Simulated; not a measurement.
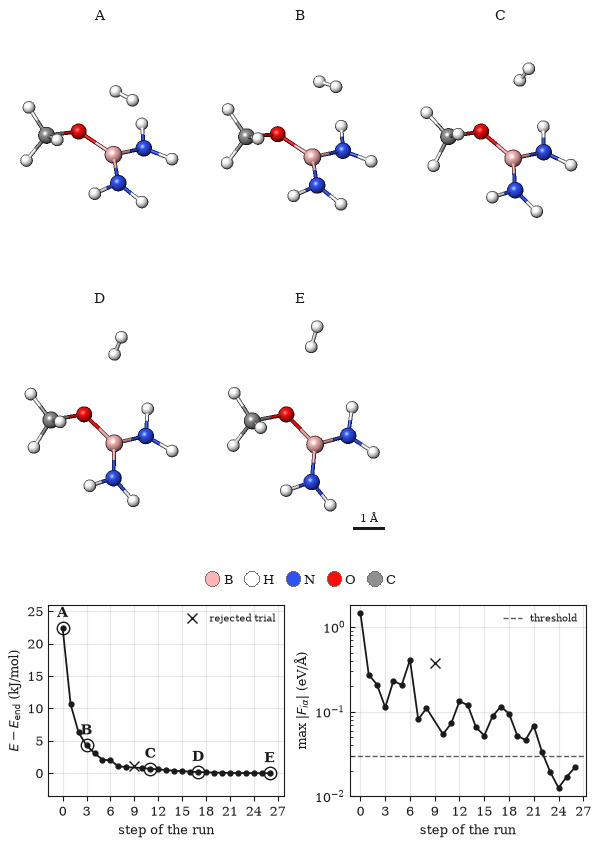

Frames of a relaxation of CH9BN2O, marked on the history of the run. Style: ball-and-stick. Shown at a tilt.

The run was meant to prepare an end point of a later path (reaction) calculation, from a guessed geometry; whether the relaxed structure still is that end point isn't judged here.

The calculation used RKS r2SCAN-D4/6-31G*.

Input
```yaml
crystal:
  periodic: [false, false, false]
  atoms:
    - { symbol: B, position_ang: [-0.077092, 0.614088, -0.530046] }
    - { symbol: H, position_ang: [-0.281676, -0.150941, 1.738259] }
    - { symbol: "N", position_ang: [1.218032, 0.072062, -0.76924] }
    - { symbol: H, position_ang: [1.370424, -0.884419, -1.047391] }
    - { symbol: H, position_ang: [2.013545, 0.48846, -0.308349] }
    - { symbol: "N", position_ang: [-1.268968, -0.078311, -0.906141] }
    - { symbol: H, position_ang: [-1.223484, -0.921782, -1.458708] }
    - { symbol: H, position_ang: [-2.160444, 0.386133, -0.988281] }
    - { symbol: O, position_ang: [-0.096908, 1.86928, 0.086682] }
    - { symbol: C, position_ang: [-1.325172, 2.503697, 0.369981] }
    - { symbol: H, position_ang: [-2.098515, 1.785417, 0.696033] }
    - { symbol: H, position_ang: [-1.157667, 3.218274, 1.18903] }
    - { symbol: H, position_ang: [-1.700755, 3.061801, -0.507504] }
    - { symbol: H, position_ang: [-0.12012, 0.52844, 1.855475] }
basis:
  gaussian: { orbitals: "6-31G*" }
hamiltonian:
  xc: r2scan
  dispersion: d4
relax:
  f_tol: 0.03
  max_steps: 50
output:
  orbitals: {}
```

Run as
```bash
dft run input.yaml --threads 2 --pin off --max-ram 3072MiB --backend cpu --events-out ev --progress --plain --runs-dir out
```

**What happens along the run?**

Over 25 accepted moves (26 points after the start) the energy falls by 22.4 kJ/mol. The largest force component goes from 1.4 to 0.022 eV/Å. The line search rejected the trial step at point 9 of the run, counted from 0. H2 moves most after the best rigid fit: 1.98 Å. By element the largest moves are H 1.98 Å, N 0.65 Å, O 0.41 Å, C 0.30 Å, B 0.24 Å. Some distances before and after: H2–H14 0.708 → 0.744 Å, B1–O9 1.399 → 1.390 Å. Among other motions, groups turn about O9–C10 by about 20°. From step 0 to 3: H2 moves most (0.58 Å), energy −18.1 kJ/mol. From step 3 to 11: H2 moves most (0.64 Å), energy −3.62 kJ/mol. From step 11 to 17: H2 moves most (0.56 Å), energy −0.48 kJ/mol. From step 17 to 26: H2 moves most (0.53 Å), energy −0.19 kJ/mol.

```tsv
step	E − E(0), kJ/mol	largest force component, eV/Å	note
0	0.00	1.4476	
1	-11.79	0.2741	
2	-16.14	0.2091	
3	-18.15	0.1126	
4	-19.33	0.2323	
5	-20.33	0.2067	
6	-20.46	0.4105	
7	-21.36	0.0811	
8	-21.50	0.1101	
9	-21.39	0.3723	rejected
10	-21.62	0.0543	
11	-21.76	0.0729	
12	-21.84	0.1331	
13	-21.94	0.1195	
14	-22.05	0.0656	
15	-22.11	0.0522	
16	-22.19	0.0880	
17	-22.25	0.1149	
18	-22.29	0.0951	
19	-22.33	0.0524	
20	-22.37	0.0461	
21	-22.39	0.0683	
22	-22.40	0.0335	
23	-22.41	0.0194	
24	-22.42	0.0126	
25	-22.43	0.0171	
26	-22.44	0.0221
```

Limits of the set-up: the start holds two separate molecules, 2.2 Å apart at their closest, whose relative position is a soft coordinate.

Time and hardware: a run of the r2SCAN-D4/6-31G* relaxation behind this (14 atoms in its input) took 1.9 min on 2 threads of Arm Neoverse V1, with a peak memory of 0.17 GiB. The host was shared with other jobs. The program was a development build.
